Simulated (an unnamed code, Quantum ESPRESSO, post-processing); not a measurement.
# honeycomb SnTe, layer by layer, part 3 of 8

Aim: screening, gap and ionisation potential of honeycomb SnTe against the number of layers.

Quantum ESPRESSO 7.5; plane-wave DFT, PBE, GBRV ultrasoft pseudopotentials; geometry by the unnamed code with PAW datasets.

So far. Step 3 (Ground state, 1 layer: no field): The run needed 13 iterations to bring the estimated error under 1e-09 Ry; the largest force on any atom, held or free, is 0.01 eV/Å. Step 6 (Electrostatic potential, 1 layer): The slope in the vacuum is 0.100 eV/Å for an applied 0.10 V/Å, as it should be.

**7. Bands along a path, 1 layer: no field**

The density is frozen and the levels are solved along a path.

Contents of n1.f0.bands.in:

```
&control
  prefix = 'n1.f0.bands'
  outdir = './out'
  pseudo_dir = './pseudo'
  calculation = 'bands'
  tefield = .true.
  dipfield = .true.
/
&system
  ibrav = 0
  nat = 2
  ntyp = 2
  ecutwfc = 40
  ecutrho = 200
  occupations = 'smearing'
  smearing = 'fd'
  degauss = 0.004
  edir = 3
  emaxpos = 0.97
  eopreg = 0.04
  eamp = 0.0
  nbnd = 14
/
&electrons
  conv_thr = 1e-07
  mixing_beta = 0.4
  electron_maxstep = 120
  mixing_mode = 'local-TF'
/
ATOMIC_SPECIES
  Te  127.6000  te_pbe_v1.uspp.F.UPF
  Sn  118.7100  sn_pbe_v1.4.uspp.F.UPF
CELL_PARAMETERS angstrom
  4.18419573113321 -0.00000000000000 0.00000000000000
  -2.09209786556660 3.62361979756776 -0.00000000000000
  0.00000000000000 -0.00000000000000 18.69000000000000
ATOMIC_POSITIONS crystal
  Te  0.666666666667 0.333333333333 0.454969784462
  Sn  0.333333333333 0.666666666667 0.545030215538
K_POINTS crystal_b
4
  0.0000000000 0.0000000000 0.0000000000 12
  0.5000000000 0.0000000000 0.0000000000 12
  0.3333333333 0.3333333333 0.0000000000 12
  0.0000000000 0.0000000000 0.0000000000 1
```

Command:

```sh
cp -r out/n1.f0.save out/n1.f0.bands.save
cp out/n1.f0.xml out/n1.f0.bands.xml
OMP_NUM_THREADS=1 mpirun -n 4 pw.x -nk 4 -in n1.f0.bands.in > n1.f0.bands.out
```

What it wrote:

```text
[banner, memory and clock lines left out]
Program PWSCF v.7.5 starts

          URL

     Presently no symmetry can be used with electric field

     Atomic positions and unit cell read from directory:
     ./out/n1.f0.bands.save/

     G-vector sticks info

     bravais-lattice index     =            0
     lattice parameter (alat)  =       7.9070  a.u.
     unit-cell volume          =    1912.3198 (a.u.)^3
     number of atoms/cell      =            2
     number of atomic types    =            2
     number of electrons       =        20.00
     number of Kohn-Sham states=           14
     kinetic-energy cutoff     =      40.0000  Ry
     charge density cutoff     =     200.0000  Ry
     Exchange-correlation=  SLA  PW   PBX  PBC
                           (   1   4   3   4   0   0   0)

     celldm(1)=   7.906984  celldm(2)=   0.000000  celldm(3)=   0.000000
     celldm(4)=   0.000000  celldm(5)=   0.000000  celldm(6)=   0.000000

     crystal axes: (cart. coord. in units of alat)
               a(1) = (   1.000000  -0.000000   0.000000 )
               a(2) = (  -0.500000   0.866025  -0.000000 )
               a(3) = (   0.000000  -0.000000   4.466808 )

     reciprocal axes: (cart. coord. in units 2 pi/alat)
               b(1) = (  1.000000  0.577350  0.000000 )
               b(2) = (  0.000000  1.154701  0.000000 )
               b(3) = (  0.000000  0.000000  0.223874 )

     PseudoPot. # 1 for Te read from file:
     ./pseudo/te_pbe_v1.uspp.F.UPF
     Pseudo is Ultrasoft + core correction, Zval =  6.0
     Generated by new atomic code, or converted to UPF format
     Using radial grid of  891 points,  5 beta functions with:
                l(1) =   0
                l(2) =   0
                l(3) =   1
                l(4) =   1
                l(5) =   2
     Q(r) pseudized with  6 coefficients,  rinner =    1.800   1.800   1.800
                                                       1.800   1.800

     PseudoPot. # 2 for Sn read from file:
     ./pseudo/sn_pbe_v1.4.uspp.F.UPF
     Pseudo is Ultrasoft + core correction, Zval = 14.0
     Generated by new atomic code, or converted to UPF format
     Using radial grid of  891 points,  6 beta functions with:
                l(1) =   0
                l(2) =   0
                l(3) =   1
                l(4) =   1
                l(5) =   2
                l(6) =   2
     Q(r) pseudized with  8 coefficients,  rinner =    1.350   1.350   1.350
                                                       1.350   1.350

     atomic species   valence    mass     pseudopotential
     Te                6.00   127.60000     Te( 1.00)
     Sn               14.00   118.71000     Sn( 1.00)

     No symmetry found

   Cartesian axes

     site n.     atom                  positions (alat units)
         1        Te     tau(   1) = (   0.5000000   0.2886751   2.0322628  )
         2        Sn     tau(   2) = (  -0.0000000   0.5773503   2.4345455  )

     number of k points=    37  Fermi-Dirac smearing, width (Ry)=  0.0040
                       cart. coord. in units 2pi/alat
        k(    1) = (   0.0000000   0.0000000   0.0000000), wk =   0.0540541
        k(    2) = (   0.0416667   0.0240563   0.0000000), wk =   0.0540541
        k(    3) = (   0.0833333   0.0481125   0.0000000), wk =   0.0540541
        k(    4) = (   0.1250000   0.0721688   0.0000000), wk =   0.0540541
        k(    5) = (   0.1666667   0.0962250   0.0000000), wk =   0.0540541
        k(    6) = (   0.2083333   0.1202813   0.0000000), wk =   0.0540541
        k(    7) = (   0.2500000   0.1443376   0.0000000), wk =   0.0540541
        k(    8) = (   0.2916667   0.1683938   0.0000000), wk =   0.0540541
        k(    9) = (   0.3333333   0.1924501   0.0000000), wk =   0.0540541
        k(   10) = (   0.3750000   0.2165064   0.0000000), wk =   0.0540541
        k(   11) = (   0.4166667   0.2405626   0.0000000), wk =   0.0540541
        k(   12) = (   0.4583333   0.2646189   0.0000000), wk =   0.0540541
        k(   13) = (   0.5000000   0.2886751   0.0000000), wk =   0.0540541
        k(   14) = (   0.4861111   0.3127314   0.0000000), wk =   0.0540541
        k(   15) = (   0.4722222   0.3367877   0.0000000), wk =   0.0540541
        k(   16) = (   0.4583333   0.3608439   0.0000000), wk =   0.0540541
        k(   17) = (   0.4444444   0.3849002   0.0000000), wk =   0.0540541
        k(   18) = (   0.4305556   0.4089564   0.0000000), wk =   0.0540541
        k(   19) = (   0.4166667   0.4330127   0.0000000), wk =   0.0540541
        k(   20) = (   0.4027778   0.4570690   0.0000000), wk =   0.0540541
        k(   21) = (   0.3888889   0.4811252   0.0000000), wk =   0.0540541
        k(   22) = (   0.3750000   0.5051815   0.0000000), wk =   0.0540541
        k(   23) = (   0.3611111   0.5292377   0.0000000), wk =   0.0540541
        k(   24) = (   0.3472222   0.5532940   0.0000000), wk =   0.0540541
        k(   25) = (   0.3333333   0.5773503   0.0000000), wk =   0.0540541
        k(   26) = (   0.3055556   0.5292377   0.0000000), wk =   0.0540541
        k(   27) = (   0.2777778   0.4811252   0.0000000), wk =   0.0540541
        k(   28) = (   0.2500000   0.4330127   0.0000000), wk =   0.0540541
        k(   29) = (   0.2222222   0.3849002   0.0000000), wk =   0.0540541
        k(   30) = (   0.1944444   0.3367877   0.0000000), wk =   0.0540541
        k(   31) = (   0.1666667   0.2886751   0.0000000), wk =   0.0540541
        k(   32) = (   0.1388889   0.2405626   0.0000000), wk =   0.0540541
        k(   33) = (   0.1111111   0.1924501   0.0000000), wk =   0.0540541
        k(   34) = (   0.0833333   0.1443376   0.0000000), wk =   0.0540541
        k(   35) = (   0.0555556   0.0962250   0.0000000), wk =   0.0540541
        k(   36) = (   0.0277778   0.0481125   0.0000000), wk =   0.0540541
        k(   37) = (   0.0000000   0.0000000   0.0000000), wk =   0.0540541

     Dense  grid:    91305 G-vectors     FFT dimensions: (  36,  36, 160)

     Smooth grid:    65255 G-vectors     FFT dimensions: (  32,  32, 144)

     The potential is recalculated from file :
     ./out/n1.f0.bands.save/charge-density

     negative rho (up, down):  5.204E-05 0.000E+00

     Adding external electric field

     Computed dipole along edir(3) :
        Dipole                0.0872 Ry au,          0.2217 Debye
        Dipole field          0.0006 Ry au,

        Potential amp.       -0.0389 Ry
        Total length         33.9062 bohr

     Starting wfcs are   13 randomized atomic wfcs +    1 random wfcs

     Band Structure Calculation
     Davidson diagonalization with overlap

     ethr =  5.00E-10,  avg # of iterations = 53.5

     End of band structure calculation

          k = 0.0000 0.0000 0.0000 (  8069 PWs)   bands (ev):

   -23.1917 -23.1917 -23.1376 -23.1376 -23.1238 -13.6639  -8.0486  -2.8077
    -2.5681  -2.5681  -0.4541   1.1568   1.1568   2.1117

          k = 0.0417 0.0241 0.0000 (  8089 PWs)   bands (ev):

   -23.1918 -23.1915 -23.1378 -23.1376 -23.1236 -13.6497  -8.0457  -2.8535
    -2.6622  -2.5975  -0.3350   1.0974   1.1842   2.1354

          k = 0.0833 0.0481 0.0000 (  8097 PWs)   bands (ev):

   -23.1921 -23.1906 -23.1384 -23.1377 -23.1231 -13.6074  -8.0385  -3.1366
    -2.7121  -2.6802  -0.1012   0.9826   1.2580   2.2060

          k = 0.1250 0.0722 0.0000 (  8120 PWs)   bands (ev):

   -23.1925 -23.1892 -23.1393 -23.1379 -23.1223 -13.5380  -8.0318  -3.5525
    -2.8031  -2.6991  -0.0001   0.9814   1.3573   2.3205

          k = 0.1667 0.0962 0.0000 (  8136 PWs)   bands (ev):

   -23.1931 -23.1874 -23.1405 -23.1381 -23.1212 -13.4435  -8.0337  -3.9773
    -2.9500  -2.6815  -0.1268   1.1441   1.4568   2.4649

          k = 0.2083 0.1203 0.0000 (  8146 PWs)   bands (ev):

   -23.1938 -23.1853 -23.1419 -23.1384 -23.1200 -13.3267  -8.0555  -4.3609
    -3.1060  -2.6805  -0.3347   1.2939   1.5358   2.6125

          k = 0.2500 0.1443 0.0000 (  8180 PWs)   bands (ev):

   -23.1946 -23.1830 -23.1433 -23.1387 -23.1187 -13.1919  -8.1098  -4.6715
    -3.2590  -2.7169  -0.5182   1.3185   1.5841   2.7610

          k = 0.2917 0.1684 0.0000 (  8168 PWs)   bands (ev):

   -23.1954 -23.1807 -23.1448 -23.1389 -23.1173 -13.0451  -8.2043  -4.8892
    -3.4002  -2.8070  -0.6316   1.2157   1.6025   2.9449

          k = 0.3333 0.1925 0.0000 (  8166 PWs)   bands (ev):

   -23.1962 -23.1786 -23.1461 -23.1392 -23.1160 -12.8949  -8.3355  -5.0092
    -3.5228  -2.9509  -0.6630   1.0426   1.5991   3.1507

          k = 0.3750 0.2165 0.0000 (  8184 PWs)   bands (ev):

   -23.1969 -23.1768 -23.1472 -23.1394 -23.1149 -12.7529  -8.4852  -5.0447
    -3.6223  -3.1278  -0.6271   0.8533   1.5841   3.2274

          k = 0.4167 0.2406 0.0000 (  8170 PWs)   bands (ev):

   -23.1974 -23.1754 -23.1480 -23.1395 -23.1141 -12.6336  -8.6247  -5.0236
    -3.6954  -3.3031  -0.5541   0.6830   1.5666   3.1498

          k = 0.4583 0.2646 0.0000 (  8176 PWs)   bands (ev):

   -23.1978 -23.1746 -23.1485 -23.1396 -23.1135 -12.5529  -8.7239  -4.9842
    -3.7401  -3.4355  -0.4818   0.5595   1.5534   3.0682

          k = 0.5000 0.2887 0.0000 (  8174 PWs)   bands (ev):

   -23.1979 -23.1743 -23.1487 -23.1397 -23.1133 -12.5242  -8.7598  -4.9651
    -3.7551  -3.4857  -0.4508   0.5129   1.5486   3.0368

          k = 0.4861 0.3127 0.0000 (  8176 PWs)   bands (ev):

   -23.1978 -23.1744 -23.1487 -23.1397 -23.1133 -12.5216  -8.7590  -4.9654
    -3.7914  -3.4745  -0.4200   0.5210   1.5239   3.0473

          k = 0.4722 0.3368 0.0000 (  8164 PWs)   bands (ev):

   -23.1975 -23.1746 -23.1485 -23.1398 -23.1133 -12.5140  -8.7568  -4.9674
    -3.8827  -3.4526  -0.3380   0.5485   1.4567   3.0790

          k = 0.4583 0.3608 0.0000 (  8178 PWs)   bands (ev):

   -23.1970 -23.1750 -23.1484 -23.1401 -23.1133 -12.5015  -8.7534  -4.9742
    -4.0011  -3.4321  -0.2345   0.6057   1.3642   3.1333

          k = 0.4444 0.3849 0.0000 (  8194 PWs)   bands (ev):

   -23.1963 -23.1756 -23.1481 -23.1404 -23.1132 -12.4848  -8.7495  -4.9917
    -4.1227  -3.4162  -0.1511   0.7081   1.2685   3.2130

          k = 0.4306 0.4090 0.0000 (  8184 PWs)   bands (ev):

   -23.1954 -23.1762 -23.1478 -23.1408 -23.1132 -12.4646  -8.7458  -5.0274
    -4.2264  -3.4052  -0.1201   0.8600   1.1914   3.3225

          k = 0.4167 0.4330 0.0000 (  8194 PWs)   bands (ev):

   -23.1945 -23.1770 -23.1475 -23.1413 -23.1131 -12.4419  -8.7431  -5.0861
    -4.2966  -3.3996  -0.1448   1.0274   1.1611   3.4680

          k = 0.4028 0.4571 0.0000 (  8208 PWs)   bands (ev):

   -23.1935 -23.1778 -23.1471 -23.1418 -23.1131 -12.4178  -8.7420  -5.1644
    -4.3293  -3.4003  -0.2079   1.0837   1.2759   3.6559

          k = 0.3889 0.4811 0.0000 (  8190 PWs)   bands (ev):

   -23.1925 -23.1785 -23.1467 -23.1423 -23.1130 -12.3939  -8.7430  -5.2502
    -4.3312  -3.4078  -0.2879   1.0947   1.4375   3.8897

          k = 0.3750 0.5052 0.0000 (  8188 PWs)   bands (ev):

   -23.1916 -23.1793 -23.1463 -23.1428 -23.1130 -12.3719  -8.7461  -5.3299
    -4.3137  -3.4220  -0.3665   1.1160   1.5644   4.1645

          k = 0.3611 0.5292 0.0000 (  8190 PWs)   bands (ev):

   -23.1909 -23.1798 -23.1459 -23.1433 -23.1129 -12.3536  -8.7506  -5.3931
    -4.2878  -3.4404  -0.4305   1.1439   1.6449   4.4518

          k = 0.3472 0.5533 0.0000 (  8194 PWs)   bands (ev):

   -23.1904 -23.1802 -23.1456 -23.1437 -23.1129 -12.3412  -8.7550  -5.4333
    -4.2644  -3.4578  -0.4717   1.1696   1.6824   4.5137

          k = 0.3333 0.5774 0.0000 (  8196 PWs)   bands (ev):

   -23.1903 -23.1803 -23.1455 -23.1438 -23.1128 -12.3366  -8.7570  -5.4471
    -4.2543  -3.4657  -0.4858   1.1811   1.6906   4.4977

          k = 0.3056 0.5292 0.0000 (  8212 PWs)   bands (ev):

   -23.1908 -23.1800 -23.1459 -23.1433 -23.1129 -12.3582  -8.7433  -5.3922
    -4.3054  -3.4208  -0.4314   1.1142   1.6933   4.5467

          k = 0.2778 0.4811 0.0000 (  8198 PWs)   bands (ev):

   -23.1918 -23.1794 -23.1463 -23.1425 -23.1132 -12.4279  -8.6898  -5.2348
    -4.4421  -3.2905  -0.2855   0.9313   1.7232   4.3426

          k = 0.2500 0.4330 0.0000 (  8168 PWs)   bands (ev):

   -23.1928 -23.1792 -23.1464 -23.1416 -23.1138 -12.5450  -8.5893  -4.9922
    -4.6016  -3.1168  -0.0946   0.7343   1.7380   3.9469

          k = 0.2222 0.3849 0.0000 (  8186 PWs)   bands (ev):

   -23.1936 -23.1796 -23.1461 -23.1408 -23.1148 -12.6989  -8.4523  -4.7334
    -4.6747  -2.9416   0.0442   0.6536   1.7078   3.5841

          k = 0.1944 0.3368 0.0000 (  8176 PWs)   bands (ev):

   -23.1939 -23.1806 -23.1453 -23.1401 -23.1160 -12.8734  -8.3043  -4.7685
    -4.3262  -2.7957   0.0435   0.7716   1.6431   3.2749

          k = 0.1667 0.2887 0.0000 (  8168 PWs)   bands (ev):

   -23.1939 -23.1822 -23.1442 -23.1394 -23.1174 -13.0526  -8.1753  -4.6934
    -3.9481  -2.6990   0.0086   0.9366   1.5837   3.0124

          k = 0.1389 0.2406 0.0000 (  8172 PWs)   bands (ev):

   -23.1936 -23.1842 -23.1428 -23.1389 -23.1190 -13.2227  -8.0866  -4.4854
    -3.5717  -2.6565   0.0215   0.9904   1.5700   2.7867

          k = 0.1111 0.1925 0.0000 (  8146 PWs)   bands (ev):

   -23.1932 -23.1864 -23.1412 -23.1384 -23.1205 -13.3734  -8.0421  -4.1510
    -3.2263  -2.6574   0.0841   0.9276   1.5486   2.5832

          k = 0.0833 0.1443 0.0000 (  8130 PWs)   bands (ev):

   -23.1927 -23.1885 -23.1398 -23.1381 -23.1218 -13.4971  -8.0306  -3.7207
    -2.9402  -2.6815   0.1217   0.8601   1.4467   2.3926

          k = 0.0556 0.0962 0.0000 (  8116 PWs)   bands (ev):

   -23.1922 -23.1902 -23.1386 -23.1378 -23.1229 -13.5887  -8.0360  -3.2512
    -2.7362  -2.7025  -0.0192   0.9238   1.3022   2.2383

          k = 0.0278 0.0481 0.0000 (  8090 PWs)   bands (ev):

   -23.1919 -23.1914 -23.1379 -23.1376 -23.1235 -13.6450  -8.0448  -2.8783
    -2.6791  -2.6080  -0.3001   1.0784   1.1942   2.1433

          k = 0.0000 0.0000 0.0000 (  8069 PWs)   bands (ev):

   -23.1917 -23.1917 -23.1376 -23.1376 -23.1238 -13.6639  -8.0486  -2.8077
    -2.5681  -2.5681  -0.4541   1.1568   1.1568   2.1117

     XML data file, pseudopotentials, collected wavefunctions

```

Hardware: 4 MPI ranks of Arm Neoverse V1, shared host.

This step gave:

| Item | Value |
| --- | --- |
| dipole along the normal | 0.04616 e·Å |
| valence top, on the run's zero | -2.568 eV |
| conduction bottom, on the run's zero | -0.6630 eV |
| gap by band count | 1.905 eV |

Band numbers count within the set of bands kept for display. The electronic bands at the labelled points (eV, zero at the highest filled level of the SCF mesh; v1 is the highest filled band, c1 the lowest empty one):

| point | v4 | v3 | v2 | v1 | c1 | c2 | c3 | c4 |
| --- | --- | --- | --- | --- | --- | --- | --- | --- |
| Γ | -5.48 | -0.24 | 0.00 | 0.00 | 2.11 | 3.73 | 3.73 | 4.68 |
| M | -6.19 | -2.40 | -1.19 | -0.92 | 2.12 | 3.08 | 4.12 | 5.60 |
| K | -6.19 | -2.88 | -1.69 | -0.90 | 2.08 | 3.75 | 4.26 | 7.07 |
| Γ | -5.48 | -0.24 | 0.00 | 0.00 | 2.11 | 3.73 | 3.73 | 4.68 |

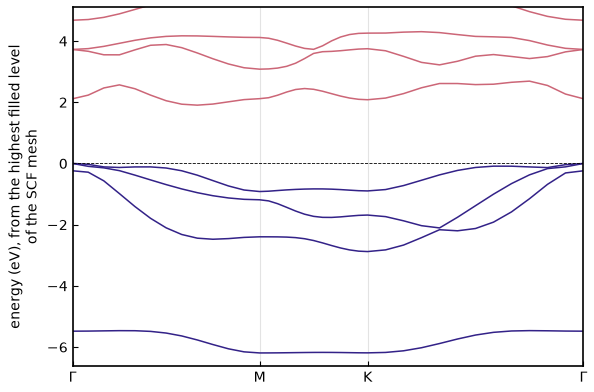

Electronic bands along the path; lines of filled and empty bands in two colours.

Along this path the valence top lies at Γ and the conduction bottom between Γ and M.

**8. Polarisability from the dipole between 0 and 0.1 V/A, 1 layer**

This step gave:

| Property | Result |
| --- | --- |
| change of slope in the vacuum | 0.09997 eV/Å |
| polarisability a cell | 5.431 Å³ |
| sheet polarisability 4πα/A | 4.501 Å |

The change of the potential energy, second field less first by z:

| z (Å) | change of the potential energy, second field less first (eV) |
| --- | --- |
| 0 | -0.362 |
| 1 | -0.617 |
| 2 | -0.517 |
| 3 | -0.417 |
| 4 | -0.317 |
| 5 | -0.217 |
| 6 | -0.120 |
| 7 | -0.0388 |
| 8 | -0.00277 |
| 9 | 0.00117 |
| 10 | -6.6e-4 |
| 11 | 0.00775 |
| 12 | 0.0519 |
| 13 | 0.137 |
| 14 | 0.234 |
| 15 | 0.333 |
| 16 | 0.433 |
| 17 | 0.533 |
| 18 | 0.633 |

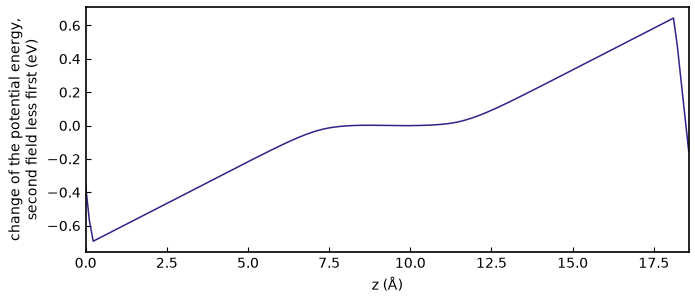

Change of the potential energy, second field less first, plotted against z.

(Part 3 of 8 ends here.)

[Logs are printed without paths, hosts, clocks, repeated set-up lines and the standing remarks that a program may print on its own settings, such as how far it seeks lower states.]

[Hosts, paths, dates, database ids (printed as entryN), source tags and the programs' standing remarks are cut or masked in the printed files.]

[Maps of the electrostatic potential energy from the unnamed code leave out the sawtooth potential of an applied field or a dipole correction, so their vacuum need not be flat; planar profiles and work functions include it.]
